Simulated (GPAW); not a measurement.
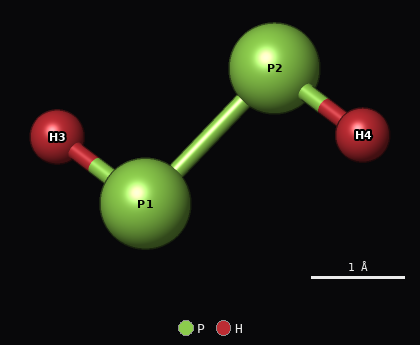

*The structure (ball-and-stick view, seen at a tilt; atoms are numbered from 1 in the order of the input).*

Bond lengths as drawn: H–P 1.40 Å and P–P 2.02 Å.

## Run report: P2H2, property calculation

P2H2 (phosphanylidenephosphane), SMILES P=P, computed with PBE/dzp, RKS, scalar-relativistic datasets (GPAW 26.7.0).

The geometry comes from this level: GFN2-xTB.

## The input (gs.py)
```python
import numpy as np
from ase import Atoms
from ase.units import Debye
from gpaw import GPAW

# Atomic positions
atoms = Atoms('PPHH',
    positions=[[ -0.024370,  -1.003630,   0.088350],
               [  0.024420,   1.003540,  -0.088260],
               [  1.037260,  -1.067570,   1.003320],
               [ -1.037310,   1.067660,  -1.003410]])
atoms.center(vacuum=4.5)

# Calculator
gpaw_calc = GPAW(mode='lcao', basis='dzp', h=0.18, xc='PBE', maxiter=150, txt='-')
atoms.calc = gpaw_calc

energy = atoms.get_potential_energy()
print(f'Energy = {energy:.5f} eV')
forces = atoms.get_forces()
print('Forces (eV/Ang)')
for symbol, f in zip(atoms.symbols, forces):
    print(f'{symbol:2} {f[0]:9.4f} {f[1]:9.4f} {f[2]:9.4f}')
dipole = atoms.get_dipole_moment() / Debye
print(f'Dipole                  {np.linalg.norm(dipole):.3f} D')
homo, lumo = gpaw_calc.get_homo_lumo()
print(f'HOMO = {homo:.3f} eV')
print(f'LUMO                    {lumo:.3f} eV')
print(f'Gap                     {lumo - homo:.3f} eV')
```

Run on 1 thread of Intel Xeon (Granite Rapids), 176 GiB of memory available, shared host.

Launch command:
```bash
python3 -u gs.py | tee gs.out
```

## The program's output
```
__  _  _
 | _ |_)|_||  |
 |__||  | ||/\| - 26.7.0

units:  Angstrom and eV
cores:  1
OpenMP: False

Versions:
  Python: 3.12.14
  ASE:    3.29.0
  Numpy:  2.5.5
  Scipy:  1.18.1
  Libxc:  7.0.0

        _gpaw.cpython-312-x86_64-linux-gnu.so

Input parameters:
  mode=LCAO(),
  basis={'default': 'dzp'},
  h=0.18,
  maxiter=150,
  xc=XC(name='PBE')
        .--------------------------.
       /|                          |
      / |                          |
     /  |                          |
    /   |                          |
   /    |                          |
  /     |                          |
 *      |                          |
 |      |                          |
 |      |                          |
 |      |          PH              |
 |      |       HP                 |
 |      |                          |
 |      |                          |
 |      .--------------------------.
 |     /                          /
 |    /                          /
 |   /                          /
 |  /                          /
 | /                          /
 |/                          /
 *--------------------------*

Atoms  # Å, Bohr magnetons
|   | symbol |        x |        y |        z |    initial magnetic moments |
|---|--------|----------|----------|----------|-----------------------------|
| 0 |      P | 5.512940 | 4.563940 | 5.591760 | ( 0.0000,  0.0000,  0.0000) |
| 1 |      P | 5.561730 | 6.571110 | 5.415150 | ( 0.0000,  0.0000,  0.0000) |
| 2 |      H | 6.574570 | 4.500000 | 6.506730 | ( 0.0000,  0.0000,  0.0000) |
| 3 |      H | 4.500000 | 6.635230 | 4.500000 | ( 0.0000,  0.0000,  0.0000) |

Unit cell  # Å
| periodic |         x |         y |         z |   lengths |    angles |
|----------|-----------|-----------|-----------|-----------|-----------|
|       no | 11.074570 |  0.000000 |  0.000000 | 11.074570 | 90.000000 |
|       no |  0.000000 | 11.135230 |  0.000000 | 11.135230 | 90.000000 |
|       no |  0.000000 |  0.000000 | 11.006730 | 11.006730 | 90.000000 |

Number of symmetries: 1
Symmetry operations  # r_c * U_cc + t_c -> r_c
|   | kind |            matrix            |
|---|------|------------------------------|
| 0 |  E   |  1, 0, 0,  0, 1, 0,  0, 0, 1 |

BZ-sampling:
  Number of BZ points: 1
  Number of IBZ points: 1

  Monkhorst-Pack size: [1, 1, 1]
  Monkhorst-Pack shift: [0, 0, 0]

K-points  # in reciprocal-cell coordinates
|   |                                coordinates |     weight |
|---|--------------------------------------------|------------|
| 0 | (  0.00000000,   0.00000000,   0.00000000) | 1.00000000 |

basis functions: 36
Spin-components: 1 (collinear spins)
Bands:           10
Projectors:      16
Spin-degeneracy: 2
Datatype:        <class 'float'>

  Storage: CPU
  Wave functions: 2_880 bytes (2_880 per core)

Parallelization:
  kpt:    1
  domain: 1
  band:   1

Density:
  Valence electrons: 12.0
  Components: 1
  Grid points: [60 60 60]
  Charge: 0.0  # |e|

Potential:
  Grid points: [60 60 60]

species:
  P:
    name:    Phosphorus
    Z:       15.0
    valence: 5
    core:    10
    charge:  0.0  # [|e|]
    file:    P.PBE.gz
    compensation charges:
      type: gauss
      rc: 0.30  # [Å]
      lmax: 2
    cutoffs:
      filter: 1.69  # [Å]
      core: 1.81  # [Å]
    projectors
    | kind |    occ | energy [eV] | rcut [Å] |
    |------|--------|-------------|----------|
    |   3s |  2.000 |     -13.968 |    0.953 |
    |   3p |  3.000 |      -5.506 |    0.953 |
    |    s |        |      13.244 |    0.953 |
    |    p |        |      21.705 |    0.953 |
    |    d |        |       0.000 |    0.953 |

    LCAO basis set for P:
      Name: dzp
      File: P.dzp.basis.gz
      Number of radial functions: 5
      Number of spherical harmonics: 13
        l=0, rc=6.0938 Bohr: 3s-sz confined orbital
        l=1, rc=7.7031 Bohr: 3p-sz confined orbital
        l=0, rc=3.4375 Bohr: 3s-dz split-valence wave
        l=1, rc=4.4688 Bohr: 3p-dz split-valence wave
        l=2, rc=7.7031 Bohr: d-type Gaussian polarization
      Number of RI-basis functions 0

  H:
    name:    Hydrogen
    Z:       1.0
    valence: 1
    core:    0
    charge:  0.0  # [|e|]
    file:    H.PBE.gz
    compensation charges:
      type: gauss
      rc: 0.15  # [Å]
      lmax: 2
    cutoffs:
      filter: 0.85  # [Å]
      core: 0.53  # [Å]
    projectors
    | kind |    occ | energy [eV] | rcut [Å] |
    |------|--------|-------------|----------|
    |   1s |  1.000 |      -6.494 |    0.476 |
    |    s |        |      20.717 |    0.476 |
    |    p |        |       0.000 |    0.476 |

    LCAO basis set for H:
      Name: dzp
      File: H.dzp.basis.gz
      Number of radial functions: 3
      Number of spherical harmonics: 5
        l=0, rc=6.4219 Bohr: 1s-sz confined orbital
        l=0, rc=3.6094 Bohr: 1s-dz split-valence wave
        l=1, rc=6.4219 Bohr: p-type Gaussian polarization
      Number of RI-basis functions 0

Reference energy: -18630.807642  # eV

eigensolver:
  <gpaw.new.lcao.eigensolver.LCAOEigensolver object at 0x76de736c2330>
density mixing:
  MSR1-Mixer
  Pratt-step length: 0.05
  Maximum mixing coefficient: 0.75
  Old densities: 10
  SVD Regularization: 0.005
  Good broyden scale: 1.0
  Trust region scale: 1.0
  Backstep threshold: 4.0
  History deletion threshold: 6.0
  Fourier metric: weight=20.0, sigma=0.015

occupation numbers:
  # Zero width

FastPoissonSolver using
    Stencil: 6*3+1=19 point O(h^6) finite-difference Laplacian
    FFT axes: []
    FST axes: [np.int64(0), np.int64(1), np.int64(2)]

xc functional:
  name: PBE with 2 nearest neighbor stencil
interpolation: tri-quintic # 5. degree polynomial

        .--------------------------.
       /|                          |
      / |                          |
     /  |                          |
    /   |                          |
   /    |                          |
  /     |                          |
 *      |                          |
 |      |                          |
 |      |                          |
 |      |          PH              |
 |      |       HP                 |
 |      |                          |
 |      |                          |
 |      .--------------------------.
 |     /                          /
 |    /                          /
 |   /                          /
 |  /                          /
 | /                          /
 |/                          /
 *--------------------------*

Atoms  # Å, Bohr magnetons
|   | symbol |        x |        y |        z |    initial magnetic moments |
|---|--------|----------|----------|----------|-----------------------------|
| 0 |      P | 5.512940 | 4.563940 | 5.591760 | ( 0.0000,  0.0000,  0.0000) |
| 1 |      P | 5.561730 | 6.571110 | 5.415150 | ( 0.0000,  0.0000,  0.0000) |
| 2 |      H | 6.574570 | 4.500000 | 6.506730 | ( 0.0000,  0.0000,  0.0000) |
| 3 |      H | 4.500000 | 6.635230 | 4.500000 | ( 0.0000,  0.0000,  0.0000) |

Unit cell  # Å
| periodic |         x |         y |         z |   lengths |    angles |
|----------|-----------|-----------|-----------|-----------|-----------|
|       no | 11.074570 |  0.000000 |  0.000000 | 11.074570 | 90.000000 |
|       no |  0.000000 | 11.135230 |  0.000000 | 11.135230 | 90.000000 |
|       no |  0.000000 |  0.000000 | 11.006730 | 11.006730 | 90.000000 |

Number of symmetries: 1
Symmetry operations  # r_c * U_cc + t_c -> r_c
|   | kind |            matrix            |
|---|------|------------------------------|
| 0 |  E   |  1, 0, 0,  0, 1, 0,  0, 0, 1 |

BZ-sampling:
  Number of BZ points: 1
  Number of IBZ points: 1

  Monkhorst-Pack size: [1, 1, 1]
  Monkhorst-Pack shift: [0, 0, 0]

K-points  # in reciprocal-cell coordinates
|   |                                coordinates |     weight |
|---|--------------------------------------------|------------|
| 0 | (  0.00000000,   0.00000000,   0.00000000) | 1.00000000 |

basis functions: 36
Spin-components: 1 (collinear spins)
Bands:           10
Projectors:      16
Spin-degeneracy: 2
Datatype:        <class 'float'>

  Storage: CPU
  Wave functions: 2_880 bytes (2_880 per core)

Parallelization:
  kpt:    1
  domain: 1
  band:   1

Density:
  Valence electrons: 12.0
  Components: 1
  Grid points: [60 60 60]
  Charge: 0.0  # |e|

Potential:
  Grid points: [60 60 60]

species:
  P:
    name:    Phosphorus
    Z:       15.0
    valence: 5
    core:    10
    charge:  0.0  # [|e|]
    file:    P.PBE.gz
    compensation charges:
      type: gauss
      rc: 0.30  # [Å]
      lmax: 2
    cutoffs:
      filter: 1.69  # [Å]
      core: 1.81  # [Å]
    projectors
    | kind |    occ | energy [eV] | rcut [Å] |
    |------|--------|-------------|----------|
    |   3s |  2.000 |     -13.968 |    0.953 |
    |   3p |  3.000 |      -5.506 |    0.953 |
    |    s |        |      13.244 |    0.953 |
    |    p |        |      21.705 |    0.953 |
    |    d |        |       0.000 |    0.953 |

    LCAO basis set for P:
      Name: dzp
      File: P.dzp.basis.gz
      Number of radial functions: 5
      Number of spherical harmonics: 13
        l=0, rc=6.0938 Bohr: 3s-sz confined orbital
        l=1, rc=7.7031 Bohr: 3p-sz confined orbital
        l=0, rc=3.4375 Bohr: 3s-dz split-valence wave
        l=1, rc=4.4688 Bohr: 3p-dz split-valence wave
        l=2, rc=7.7031 Bohr: d-type Gaussian polarization
      Number of RI-basis functions 0

  H:
    name:    Hydrogen
    Z:       1.0
    valence: 1
    core:    0
    charge:  0.0  # [|e|]
    file:    H.PBE.gz
    compensation charges:
      type: gauss
      rc: 0.15  # [Å]
      lmax: 2
    cutoffs:
      filter: 0.85  # [Å]
      core: 0.53  # [Å]
    projectors
    | kind |    occ | energy [eV] | rcut [Å] |
    |------|--------|-------------|----------|
    |   1s |  1.000 |      -6.494 |    0.476 |
    |    s |        |      20.717 |    0.476 |
    |    p |        |       0.000 |    0.476 |

    LCAO basis set for H:
      Name: dzp
      File: H.dzp.basis.gz
      Number of radial functions: 3
      Number of spherical harmonics: 5
        l=0, rc=6.4219 Bohr: 1s-sz confined orbital
        l=0, rc=3.6094 Bohr: 1s-dz split-valence wave
        l=1, rc=6.4219 Bohr: p-type Gaussian polarization
      Number of RI-basis functions 0

Reference energy: -18630.807642  # eV

eigensolver:
  <gpaw.new.lcao.eigensolver.LCAOEigensolver object at 0x76de715146b0>
density mixing:
  MSR1-Mixer
  Pratt-step length: 0.05
  Maximum mixing coefficient: 0.75
  Old densities: 10
  SVD Regularization: 0.005
  Good broyden scale: 1.0
  Trust region scale: 1.0
  Backstep threshold: 4.0
  History deletion threshold: 6.0
  Fourier metric: weight=20.0, sigma=0.015

occupation numbers:
  # Zero width

FastPoissonSolver using
    Stencil: 6*3+1=19 point O(h^6) finite-difference Laplacian
    FFT axes: []
    FST axes: [np.int64(0), np.int64(1), np.int64(2)]

xc functional:
  name: PBE with 2 nearest neighbor stencil
interpolation: tri-quintic # 5. degree polynomial

Initialization done in: 3.031 s

convergence criteria:
- Maximum [total energy] change in last 3 cyles: 0.0005 eV / valence electron
- Maximum integral of absolute [dens]ity change: 0.0001 electrons / valence electron
- Maximum integral of absolute [eigenst]ate change: 4e-08 eV^2 / valence electron
maximum number of iterations: 150

SCF iterations
|iter     |     time |      energy | eigst |  dens |
|---------|----------|-------------|-------|-------|
|iter:   1| 00:00:03 |  -15.904000 |      c|       |
|iter:   2| 00:00:04 |  -15.855835 |      c| -0.84 |
|iter:   3| 00:00:05 |  -15.521541 |      c| -0.86 |
|iter:   4| 00:00:05 |  -15.510159 |      c| -1.45 |
|iter:   5| 00:00:05 |  -15.509999 |      c| -2.21 |
|iter:   6| 00:00:06 |  -15.509990c|      c| -2.91 |
|iter:   7| 00:00:06 |  -15.509989c|      c| -3.67 |
|iter:   8| 00:00:06 |  -15.509989c|      c| -4.09c|

Converged in 8 steps
SCF loop duration: 3.091 s (0.386 s/step)
Energy contributions relative to reference atoms: (reference = -18630.807642)

Energy contributions:
  Kinetic:          22.546828
  Coulomb:         -23.167532
  Zero:             -0.059616
  External:          0.000000
  Xc:              -14.829669
  Entropy:           0.000000
  Spinorbit:         0.000000
  ----------------------------
  Free energy:     -15.509989
  Extrapolated:    -15.509989

dipole moment: (0.000030, 0.000052, 0.000020)  # |e|*Ang

Fermi level: -4.673
Eigenvalues  # (at kpt = [0.000, 0.000, 0.000])
| band index |      eig [eV] | occ [0-2] |
|------------|---------------|-----------|
|          0 |       -17.051 |     2.000 |
|          1 |       -13.364 |     2.000 |
|          2 |        -8.626 |     2.000 |
|          3 |        -8.607 |     2.000 |
|          4 |        -6.655 |     2.000 |
|          5 |        -5.977 |     2.000 |
|          6 |        -3.369 |     0.000 |
|          7 |         0.499 |     0.000 |
|          8 |         0.499 |     0.000 |
|          9 |         1.568 |     0.000 |

Gap: 2.608 eV
Transition (v -> c):
  (s=0, k=0, n=5, [0.00, 0.00, 0.00]) -> (s=0, k=0, n=6, [0.00, 0.00, 0.00])
No difference between direct/indirect transitions
vacuum-level: 0.000  # V
Energy = -15.50999 eV

Forces  # eV/Ang
|        x |        y |        z |
|----------|----------|----------|
| -0.97877 | -0.88137 | -0.74019 |  # P    0
|  0.97552 |  0.88095 |  0.73730 |  # P    1
|  0.84168 |  0.05688 |  0.71413 |  # H    2
| -0.83832 | -0.05724 | -0.71111 |  # H    3

Force computation time: 0.096  # s
Forces (eV/Ang)
P    -0.9788   -0.8814   -0.7402
P     0.9755    0.8809    0.7373
H     0.8417    0.0569    0.7141
H    -0.8383   -0.0572   -0.7111
Dipole                  0.000 D
HOMO = -5.977 eV
LUMO                    -3.369 eV
Gap                     2.608 eV
```

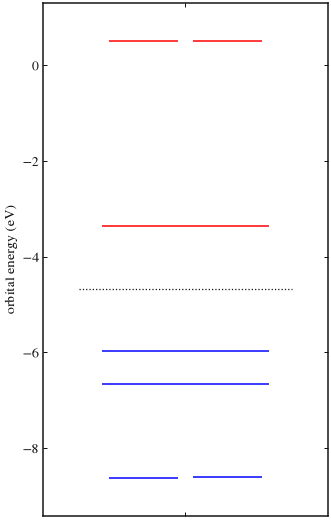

*Orbital energies near the frontier; the dotted line parts filled from empty levels, and levels within 0.02 eV of each other stand side by side.*

Highest filled −5.98 eV, lowest empty −3.37 eV, 2.61 eV apart.

## Summary

```json
{"quantity": "outcome", "value": "converged"}
{"quantity": "energy relative to the program's reference atoms", "value": "−15.5100 eV"}
{"quantity": "basis functions", "value": "36"}
{"quantity": "largest force", "value": "1.511 eV/Å"}
{"quantity": "HOMO", "value": "−5.98 eV"}
{"quantity": "LUMO", "value": "−3.37 eV"}
{"quantity": "dipole moment", "value": "0.00 D"}
{"quantity": "wall time", "value": "6.7 s"}
{"quantity": "peak memory", "value": "0.53 GiB"}
```
